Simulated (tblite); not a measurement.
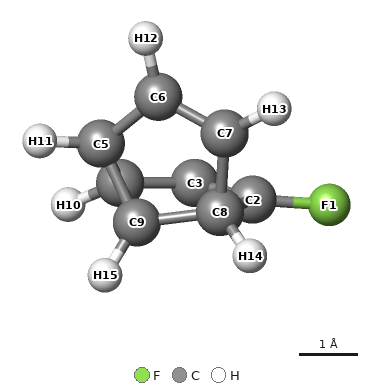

Starting structure of C$_{8}$H$_{6}$F (multiplicity 2). The picture is a ball-and-stick view, seen from a free direction.

These are results of tblite 0.8.0, GFN2-xTB geometry optimisation, gas phase, not measurements.

```xyz
15

F    -0.9662    1.2348   -2.5708
C    -0.2068    0.7897   -1.5349
C     1.0134    0.2347   -1.5666
C     1.5044   -0.1076   -0.2513
C     0.7394   -0.8428    0.8092
C    -0.6421   -1.3476    0.5864
C    -1.4398   -0.4240    0.0756
C    -0.6713    0.8580   -0.1171
C     0.5614    0.6414    0.6583
H     2.6080    0.0049   -0.0297
H     1.2620   -1.1680    1.7354
H    -0.9443   -2.3763    0.8341
H    -2.5110   -0.6005   -0.1430
H    -1.2768    1.7351    0.1185
H     0.9653    1.3763    1.3739
```

Question: Where does the relaxation end?

Answer: Over 35 geometry steps the energy falls by 11.2 kcal/mol. F1 moves most after the best rigid fit: 0.28 Å. By element the largest moves are F 0.28 Å, H 0.17 Å, C 0.11 Å. Some distances before and after: C8–C9 1.472 → 1.535 Å, C2–C8 1.494 → 1.546 Å, C4–H10 1.131 → 1.079 Å, C4–C5 1.500 → 1.551 Å. Among the angles between lasting bonds that change: C9–C5–H11 115.4° → 122.5°, C2–C8–C7 104.0° → 97.4°, C3–C4–C5 125.9° → 119.7°.

Final geometry:

```xyz
15

F    -1.0638    0.9808   -2.5192
C    -0.2266    0.7045   -1.5177
C     0.9650    0.1520   -1.5320
C     1.5181   -0.0307   -0.2086
C     0.7000   -0.7923    0.8669
C    -0.6195   -1.3323    0.5469
C    -1.4355   -0.3712    0.0962
C    -0.6934    0.9183   -0.0591
C     0.6002    0.7069    0.7397
H     2.5882   -0.0433   -0.0731
H     1.2938   -1.2711    1.6316
H    -0.8711   -2.3691    0.6790
H    -2.4436   -0.4963   -0.2573
H    -1.2424    1.8429    0.0953
H     0.9264    1.4091    1.4893
```

After the run, drawn alike:

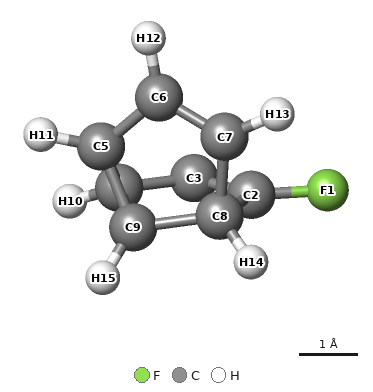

Time and hardware: the GFN2-xTB geometry optimisation behind this (15 atoms in its input) took 0.17 s (wall time) on one thread of Arm Neoverse V2, with a peak memory of 0.18 GiB. The host was shared with other jobs, which can slow a run.
